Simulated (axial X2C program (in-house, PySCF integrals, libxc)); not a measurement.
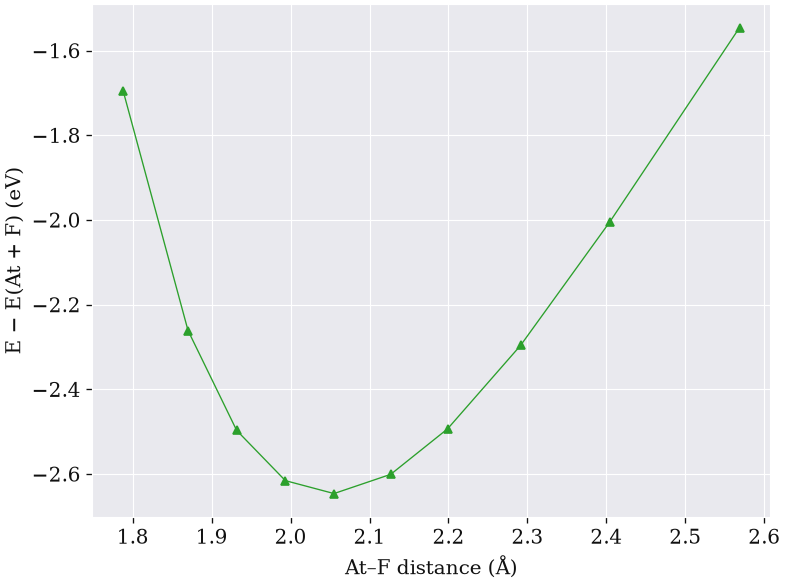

Fig. 1: Energy at 10 bond lengths, for one set of occupations held fixed; the line joins the points. A polynomial of degree 6 through 9 points gives rₑ = 2.050 Å, ωₑ = 522.4 cm⁻¹, ωₑxₑ = 2.4 cm⁻¹ and Bₑ = 0.2302 cm⁻¹. The minimum lies 2.65 eV below At + F, each computed as one determinant at the same level.

**Run report: AtF, relativistic diatomic calculation**

System: AtF, single determinant with Ω = 0.
Method: PBE0, two-component X2C with atomic mean-field Coulomb and Gaunt terms, At dyall-cv3z, F dyall-av3z (cores contracted) (axial X2C program (in-house, PySCF integrals, libxc)).

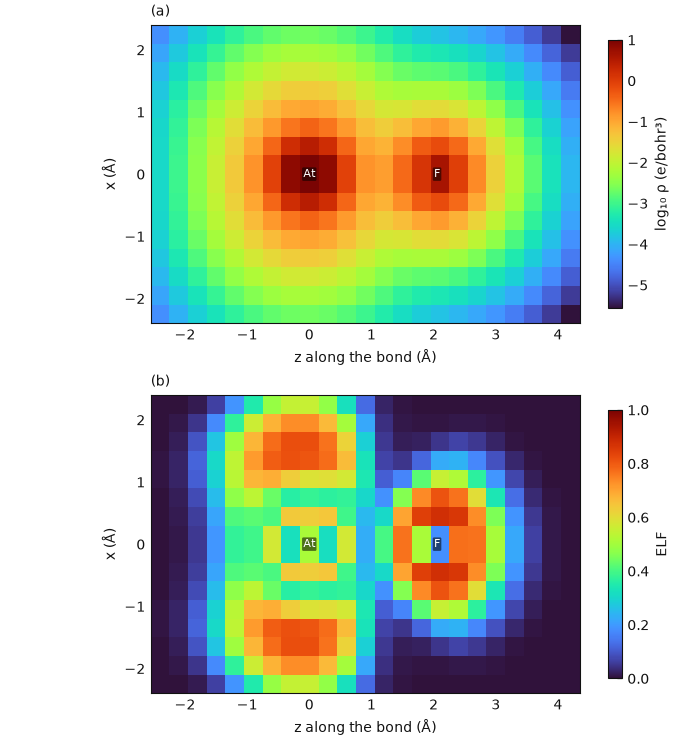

Fig. 2: (a) electron density on a logarithmic scale; (b) electron localisation function, in a plane that holds the axis, at 2.06 Å, on points 0.3 Å apart (one half computed, the other mirrored); the structure near the nuclei is finer than these points.

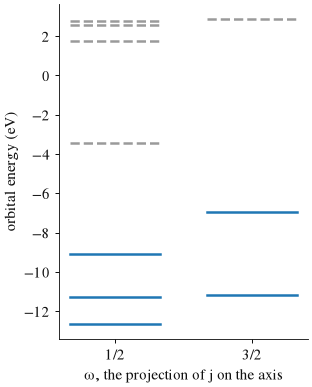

Fig. 3: Orbital energies near the frontier at 2.06 Å, filled (solid) and empty (dashed); the Kramers partners at −ω are degenerate and not drawn. The highest filled spinor (3/2; 89 % At p, 8 % F p) lies at −6.97 eV, the lowest empty one (1/2; 67 % At p, 16 % F p) at −3.46 eV.

These pictures come from the run below.

## Input file
```
{"zs": [85, 9], "q": 0, "bas": ["dyall-cv3z", "dyall-av3z"], "levels": ["PBE0", "HF", "r2SCAN"], "cc": true, "r0": 2.11, "thr": -1.0, "nmax": 90, "npts": 10, "nst": 2, "ntry": 6}
```

The line is the task of a batch: nuclear charges, charge, bases, the levels to run, a first guess of the distance and further settings. This report covers PBE0 with spin-orbit coupling. The log is that of the reference distance 2.055 Å, started from orbitals converged before.

Launched within a batch (the task file carries these settings):
```bash
python <driver script> task.json out
```

## Log
```
two-component X2C + atomic mean field  PBE0
basis functions 202  fitting functions 1093  grid points 5078
iter        total energy     max residual
   1     -22984.578736218     5.38e-05
   2     -22984.578736218     5.36e-06
converged
one-electron -31737.03307753  Coulomb 9009.95766015  exact exchange -106.20859669  xc functional -325.31016676  nuclear repulsion 196.99297633  atomic mean-field constant -22.97753171
```

## The points of the curve

| R (Å) | E (hartree) | dipole (D; origin at the first atom, positive when the second is positive) | highest filled (eV) | lowest empty (eV) |
| --- | --- | --- | --- | --- |
| 1.788 | −22984.543789 | −1.67 | −6.45 | −2.18 |
| 1.870 | −22984.564589 | −2.15 | −6.61 | −2.59 |
| 1.932 | −22984.573256 | −2.50 | −6.73 | −2.89 |
| 1.993 | −22984.577615 | −2.83 | −6.85 | −3.18 |
| 2.055 | −22984.578736 | −3.15 | −6.97 | −3.46 |
| 2.127 | −22984.577066 | −3.50 | −7.09 | −3.77 |
| 2.199 | −22984.573118 | −3.84 | −7.21 | −4.05 |
| 2.291 | −22984.565882 | −4.25 | −7.36 | −4.38 |
| 2.404 | −22984.555165 | −4.71 | −7.52 | −4.74 |
| 2.569 | −22984.538289 | −5.32 | −7.73 | −5.18 |

## Summary

```tsv
quantity	value
outcome	converged
bond length rₑ	2.050 Å
ωₑ	522.4 cm⁻¹
energy at the minimum	−22984.57874 hartree
depth below the fragments	2.65 eV
hardware	1 thread of Arm Neoverse V1, 24 GiB of memory available, shared host
wall time	8 s
peak memory	0.91 GiB
```
